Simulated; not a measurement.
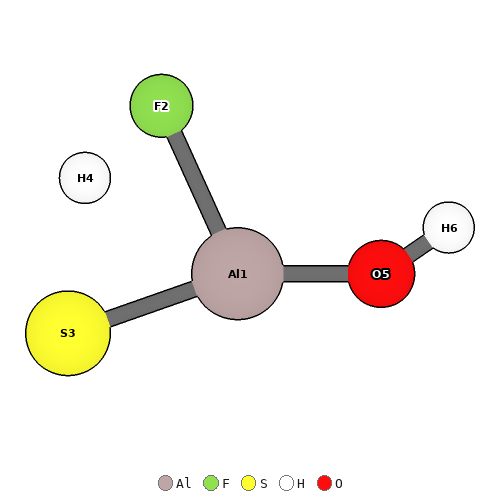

The system is the reacting system AlFH₂OS; the picture shows the reference structure. The first coordinate is: distance F2–H4 (bond that forms); the second: distance S3–H4 (bond that breaks). Relaxed at each point: all other coordinates. The scan uses a 9 × 9 grid. Points are written as (first, second). Energies: kJ/mol, counted from the lowest grid point. The reference is spin-restricted, so regions where a bond is pulled apart into radicals lie too high. Level of theory: RHF/def2-SVP.

Its coordinates:

```xyz
6

Al    0.3973   -0.0932    0.2624
F    -1.2519   -0.1823   -1.0561
S     0.7766   -2.0159   -0.3723
H    -0.6580   -1.2300   -1.1024
O     0.5492    1.3327    1.0680
H     0.1868    2.1886    1.2005
```

Range: distance F2–H4 (bond that forms) from 0.819 to 2.619 Å; distance S3–H4 (bond that breaks) from 1.224 to 3.024 Å.

What landscape does the calculation give?

The lowest grid point is at (2.619 Å, 1.358 Å). It lies at the edge of the scanned range, so the true minimum may lie outside. Some other grid points that lie below all their computed neighbours, which need not make them true minima: (0.953 Å, 2.224 Å) (242 kJ/mol higher). The highest grid point, (0.819 Å, 1.224 Å), lies 865 kJ/mol above the lowest. On the interpolated surface the lowest path from the side where the first distance is long, (2.619 Å, 1.358 Å), to the well on the other side, about (0.95 Å, 2.31 Å), has its top at about (1.06 Å, 1.86 Å), about 250 kJ/mol above the start and 4.8 kJ/mol above the end.

```
second ↓, first →  0.819  0.953  1.137  1.347  1.576  1.819  2.075  2.342  2.619
            3.024    280    251    334    464    562    592    593    587    581
            2.747    284    246    323    437    510    527    522    515    509
            2.480    286    243    306    396    443    449    441    432    426
            2.224    295    242    284    343    366    360    348    338    332
            1.981    319    249    260    284    281    265    249    237    229
            1.752    370    272    242    225    198    171    149    135    126
            1.542    470    331    247    186    134     95     68     51     40
            1.358    644    448    299    191    115     65     32     12      0
            1.224    865    610    398    252    156     96     59     36     23
```

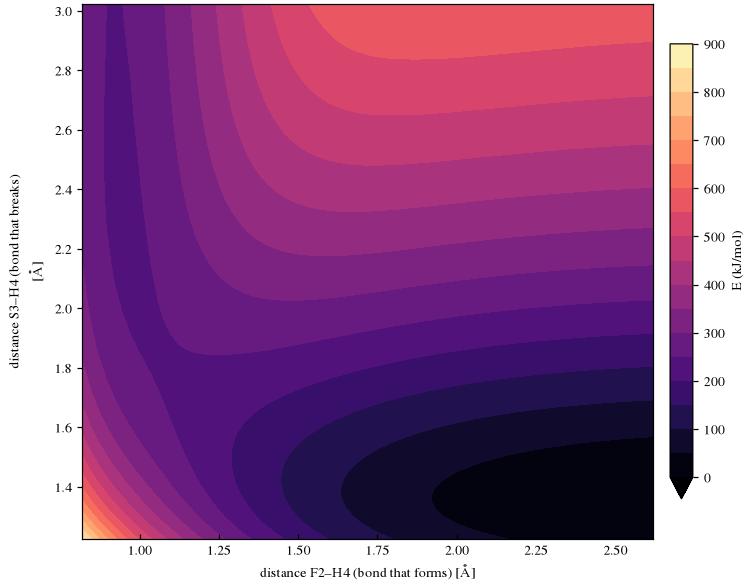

In the figure: filled contours. Between grid points the surface is interpolated.

The whole map (81 points run) took 32 min on 1 thread of Intel(R) Xeon(R) Processor @ 2.50GHz (Skylake/Cascade Lake) (shared host).
